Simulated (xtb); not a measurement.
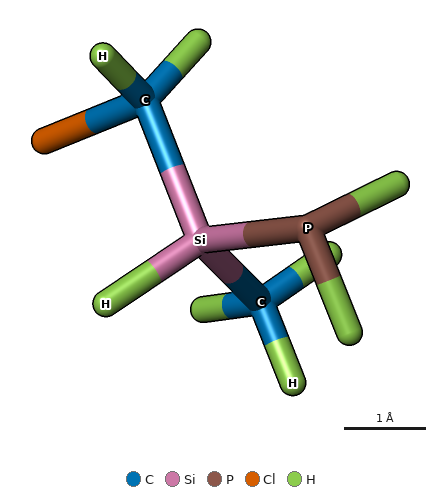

*The input geometry (stick view, seen at an oblique angle).*

Bond lengths as drawn: C–Cl 1.81 Å, C–H 1.09 to 1.10 Å, C–Si 1.92 Å, H–P 1.40 Å, H–Si 1.46 Å and P–Si 2.23 Å.

Run report: C2H8ClPSi, frequency calculation (part 1 of 2)

System: C2H8ClPSi, SMILES C[SiH](P)CCl.
Method: GFN1-xTB (xtb 6.7.1).

The geometry was optimised with GFN1-xTB.

## Output
```
* xtb version 6.7.1
   ID    Z sym.   atoms
    1    6 c      1, 4
    2   14 si     2
    3   15 p      3
    4   17 cl     5
    5    1 h      6-13

           -------------------------------------------------
          |                Calculation Setup                |
           -------------------------------------------------

          program call               : xtb struc.tmol --hess --chrg 0 --gfn 1 -I xtb.inp
          coordinate file            : struc.tmol
          omp threads                :                     1

molecular fragmentation (1/2 indicates fragments):
1111111121111
# atoms in fragment 1/2:    12     1
 fragment masses (1/2) :      125.59        1.01
CMA distance (Bohr)    :   3.286
constraining FC (au)   :  0.0500

           -------------------------------------------------
          |                 G F N 1 - x T B                 |
           -------------------------------------------------

      * Hamiltonian:
        H0-scaling (s, p, d)           1.850000    2.250000    2.000000
        zeta-weighting                 0.000000
      * Dispersion:
        s8                             2.400000
        a1                             0.630000
        a2                             5.000000
        s9                             0.000000
      * Repulsion:
        kExp                           1.500000
        rExp                           1.000000
      * Coulomb:
        alpha                          2.000000
        third order                    atomic
        anisotropic                    false
      * Halogen bond correction:
        rad-scale                      1.300000
        damping                        0.440000

          ...................................................
          :                      SETUP                      :
          :.................................................:
          :  # basis functions                  54          :
          :  # atomic orbitals                  51          :
          :  # shells                           29          :
          :  # electrons                        32          :
          :  # halogen bonds                     1          :
          :  max. iterations                   250          :
          :  Hamiltonian                  GFN1-xTB          :
          :  restarted?                      false          :
          :  GBSA solvation                  false          :
          :  PC potential                    false          :
          :  electronic temp.          300.0000000     K    :
          :  accuracy                    1.0000000          :
          :  -> integral cutoff          0.2500000E+02      :
          :  -> integral neglect         0.1000000E-07      :
          :  -> SCF convergence          0.1000000E-05 Eh   :
          :  -> wf. convergence          0.2000000E-04 e    :
          :  Broyden damping             0.4000000          :
          :  net charge                          0          :
          :  unpaired electrons                  0          :
          ...................................................

 iter      E             dE          RMSdq      gap      omega  full diag
   1    -17.3823171 -0.173823E+02  0.641E+00    4.93       0.0  T
   2    -17.4115448 -0.292277E-01  0.402E+00    5.18       1.0  T
   3    -17.3783409  0.332039E-01  0.158E+00    4.43       1.0  T
   4    -17.4204110 -0.420701E-01  0.207E-01    5.08       1.0  T
   5    -17.4210945 -0.683494E-03  0.454E-02    5.04       1.0  T
   6    -17.4211053 -0.107971E-04  0.143E-02    5.05       1.9  T
   7    -17.4211061 -0.847953E-06  0.281E-03    5.05       9.9  T
   8    -17.4211062 -0.411383E-07  0.628E-04    5.05      44.2  T
   9    -17.4211062 -0.423384E-09  0.151E-04    5.05     184.1  T
  10    -17.4211062 -0.137128E-09  0.295E-05    5.05     939.5  T

   *** convergence criteria satisfied after 10 iterations ***

         #    Occupation            Energy/Eh            Energy/eV
      -------------------------------------------------------------
         1        2.0000           -0.8992163             -24.4689
       ...           ...                  ...                  ...
        10        2.0000           -0.4998805             -13.6024
        11        2.0000           -0.4764508             -12.9649
        12        2.0000           -0.4667075             -12.6998
        13        2.0000           -0.4487224             -12.2104
        14        2.0000           -0.4442291             -12.0881
        15        2.0000           -0.4272551             -11.6262
        16        2.0000           -0.3972616             -10.8100 (HOMO)
        17                         -0.2116898              -5.7604 (LUMO)
        18                         -0.1899081              -5.1677
        19                         -0.1856424              -5.0516
        20                         -0.1562177              -4.2509
        21                         -0.1471962              -4.0054
       ...                                ...                  ...
        51                          1.4645344              39.8520
      -------------------------------------------------------------
                  HL-Gap            0.1855718 Eh            5.0497 eV
             Fermi-level           -0.3044757 Eh           -8.2852 eV

 SCC (total)                   0 d,  0 h,  0 min,  0.039 sec
 SCC setup                      ...        0 min,  0.000 sec (  0.545%)
 Dispersion                     ...        0 min,  0.000 sec (  0.225%)
 classical contributions        ...        0 min,  0.000 sec (  0.117%)
 integral evaluation            ...        0 min,  0.010 sec ( 24.873%)
 iterations                     ...        0 min,  0.011 sec ( 28.667%)
 molecular gradient             ...        0 min,  0.017 sec ( 44.410%)
 printout                       ...        0 min,  0.000 sec (  1.054%)

         :::::::::::::::::::::::::::::::::::::::::::::::::::::
         ::                     SUMMARY                     ::
         :::::::::::::::::::::::::::::::::::::::::::::::::::::
         :: total energy             -17.285064939402 Eh    ::
         :: gradient norm              0.000045245584 Eh/a0 ::
         :: HOMO-LUMO gap              5.049665465517 eV    ::
         ::.................................................::
         :: SCC energy               -17.421106176861 Eh    ::
         :: -> electrostatic           0.002840397171 Eh    ::
         :: repulsion energy           0.141943876631 Eh    ::
         :: dispersion energy         -0.005902639172 Eh    ::
         :: halogen bond corr.         0.000000000000 Eh    ::
         :: add. restraining           0.000000000000 Eh    ::
         :: total charge              -0.000000000000 e     ::
         :::::::::::::::::::::::::::::::::::::::::::::::::::::

           -------------------------------------------------
          |                Numerical Hessian                |
           -------------------------------------------------
step length          :   0.00020
SCC accuracy         :   0.30000
Hessian scale factor :   1.00000
frozen atoms in %    :   0.00000    0
RMS gradient         :   0.00005
estimated CPU  time      0.04 min

writing file <hessian>.

 projected vibrational frequencies (cm⁻¹)
eigval :       -0.00    -0.00    -0.00     0.00     0.00     0.00
eigval :       77.63    96.42   107.70   118.88   140.91   176.22
eigval :      193.64   466.54   545.44   566.38   614.03   642.31
eigval :      688.75   702.29   716.87   729.74   768.22   792.37
eigval :     1058.72  1145.41  1148.46  1334.49  1424.48  1442.99
eigval :     1447.17  2161.07  2242.75  2288.78  2962.19  2987.51
eigval :     3001.55  3007.23  3017.59
           -------------------------------------------------
          |                Property Printout                |
           -------------------------------------------------

    * Orbital Energies and Occupations

         #    Occupation            Energy/Eh            Energy/eV
      -------------------------------------------------------------
         1        2.0000           -0.8992164             -24.4689
       ...           ...                  ...                  ...
         4        2.0000           -0.6171486             -16.7935
         5        2.0000           -0.5793831             -15.7658
         6        2.0000           -0.5370111             -14.6128
         7        2.0000           -0.5201175             -14.1531
         8        2.0000           -0.5098115             -13.8727
         9        2.0000           -0.5086406             -13.8408
        10        2.0000           -0.4998805             -13.6024
        11        2.0000           -0.4764510             -12.9649
        12        2.0000           -0.4667075             -12.6998
        13        2.0000           -0.4487226             -12.2104
        14        2.0000           -0.4442292             -12.0881
        15        2.0000           -0.4272554             -11.6262
        16        2.0000           -0.3972616             -10.8100 (HOMO)
        17                         -0.2116900              -5.7604 (LUMO)
        18                         -0.1899082              -5.1677
        19                         -0.1856425              -5.0516
        20                         -0.1562179              -4.2509
        21                         -0.1471962              -4.0054
        22                         -0.1210033              -3.2927
        23                         -0.1086852              -2.9575
        24                         -0.0940200              -2.5584
        25                         -0.0814583              -2.2166
        26                         -0.0726350              -1.9765
        27                         -0.0621511              -1.6912
       ...                                ...                  ...
        51                          1.4645342              39.8520
      -------------------------------------------------------------
                  HL-Gap            0.1855716 Eh            5.0497 eV
             Fermi-level           -0.3044758 Eh           -8.2852 eV

  Mulliken/CM5 charges         n(s)   n(p)   n(d)
     1c    -0.19223 -0.30203   1.011  3.181  0.000
     2si    0.20511  0.01256   1.267  1.809  0.719
     3p    -0.07884 -0.24681   1.740  3.294  0.045
     4c    -0.03428 -0.09795   1.056  2.978  0.000
     5cl   -0.12290 -0.12539   1.945  5.192 -0.014
     6h     0.05110  0.10488   0.949  0.000  0.000
     7h     0.04588  0.09913   0.954  0.000  0.000
     8h     0.04482  0.09802   0.955  0.000  0.000
     9h    -0.06830  0.02091   1.068  0.000  0.000
    10h     0.03460  0.12174   0.965  0.000  0.000
    11h     0.03669  0.12404   0.963  0.000  0.000
    12h     0.03827  0.09447   0.962  0.000  0.000
    13h     0.04009  0.09644   0.960  0.000  0.000

Wiberg/Mayer (AO) data.
largest (>0.10) Wiberg bond orders for each atom

 ---------------------------------------------------------------------------
     #   Z sym  total        # sym  WBO       # sym  WBO       # sym  WBO
```

Timing: the xtb run behind this (13 atoms in its input) took 2.8 s on one thread of Intel Xeon at 2.5 GHz (Skylake/Cascade Lake). The command was `xtb struc.tmol --hess --chrg 0 --gfn 1 -I xtb.inp > struc.out 2> xtb.err`. The host was shared, so the time is rough.
